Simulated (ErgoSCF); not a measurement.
**[NH2]− (SMILES [NH2-]): B3LYP/6-31G(d) (spherical functions)**

What is the vertical ionisation energy of [NH2]− at B3LYP/6-31G* (spherical functions)? 

The results are computed with ErgoSCF 3.8.

10 further runs of the same task are left out: 2 that didn't finish, 8 set aside as unsound or not needed.

## Step 1: Starting point

[NH2]−: 3 atoms, total charge -1, spin state singlet. SMILES: `[NH2-]`. The coordinates come from a PBE0-D4/def2-TZVPD relaxation.

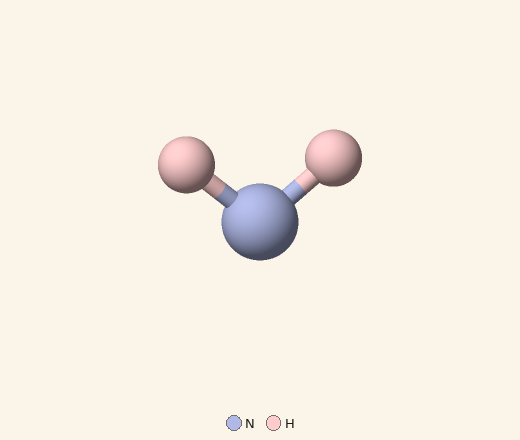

Viewed from a chosen angle; nitrogen light blue, hydrogen pink.

## Step 2: The energy at B3LYP/6-31G(d) (spherical functions)

Input file input.ego:

```
set_nthreads(1)
molecule_inline Angstrom
N        0.342200      -0.203000       0.168700
H        0.125500       0.801200       0.156000
H       -0.467700      -0.598200      -0.324700
EOF
basis = "6-31G*"
XC.type = "LMG"
tmpdir = "."
scf.use_diagonalization = 1
charge = -1
scf.max_number_of_iterations = 150
scf.output_mulliken_pop = 1
spin_polarization = 0
run "B3LYP-G"
```

The basis set 6-31G* is read from a file made from the Basis Set Exchange's data (not shown).

Started as:

```bash
$ ergo input.ego
```

Log, cut to the lines that bear on the results:

```text
[...]
INDF Weighted mixed functional:
[...]
INSC Energy   1 =        -26.51202279330
[...]
INDE E_LUMO =          0.38605409224
[...]
INSC Energy  12 =        -55.83686521003  ( diff     -0.000000000000597 )
[...]
RESC CONVERGED after  12 iterations.
RESC FINAL ENERGY:        -55.83686521003
[...]
INSC SCF: dipole_moment_x [atomic units] =      -0.93379931
INSC SCF: dipole_moment_y [atomic units] =       0.55396214
INSC SCF: dipole_moment_z [atomic units] =      -0.46034345
[...]
```

It took 0.9 s on 1 thread of Arm Neoverse V1, shared host; peak memory 0.26 GiB.

## Step 3: Doublet neutral NH2, same level

Input file input.ego:

```
set_nthreads(1)
molecule_inline Angstrom
N  0.342200 -0.203000 0.168700
H  0.125500 0.801200 0.156000
H  -0.467700 -0.598200 -0.324700
EOF
tmpdir = "."
scf.output_mulliken_pop = 1
scf.use_diagonalization = 1
XC.type = "LMG"
basis = "6-31G*"
spin_polarization = 1
scf.max_number_of_iterations = 150
run "B3LYP-G"
```

The basis set 6-31G* is read from a file made from the Basis Set Exchange's data (not shown).

Started as:

```bash
$ ergo input.ego
```

Log:

```text
[...]
INDF Weighted mixed functional:
[...]
INSC Energy   1 =        -25.52048042244
[...]
INDE E_LUMO =         -0.09729065035
[...]
INSC Energy  12 =        -55.87083822695  ( diff     -0.000000000000597 )
[...]
RESC CONVERGED after  12 iterations.
RESC FINAL ENERGY:        -55.87083822695
RESC FINAL <S2> =          0.75275569080
[...]
INSC SCF: dipole_moment_x [atomic units] =      -0.62846534
INSC SCF: dipole_moment_y [atomic units] =       0.37282632
INSC SCF: dipole_moment_z [atomic units] =      -0.30982202
[...]
```

Wall time 1.1 s (1 thread of Arm Neoverse V1, shared host); peak memory 0.26 GiB.

## Step 4: Outcome

At B3LYP/6-31G* (spherical functions):

| quantity | value |
| --- | --- |
| singlet [NH2]−: total energy | -55.83687 Eh |
| doublet neutral NH2: total energy | -55.87084 Eh |
| doublet neutral NH2: dipole moment | 2.02 D |
| doublet neutral NH2: ⟨S²⟩ | 0.753 |
| vertical detachment energy (to the doublet neutral) | -0.924 eV |

In words: The species is unbound against losing an electron at this level, by 0.92 eV (−89.2 kJ/mol); missing correlation or diffuse functions can give that sign where the real anion is bound. Mulliken charges (singlet [NH2]−) run from -1.15 on N1 to +0.07 on H2.
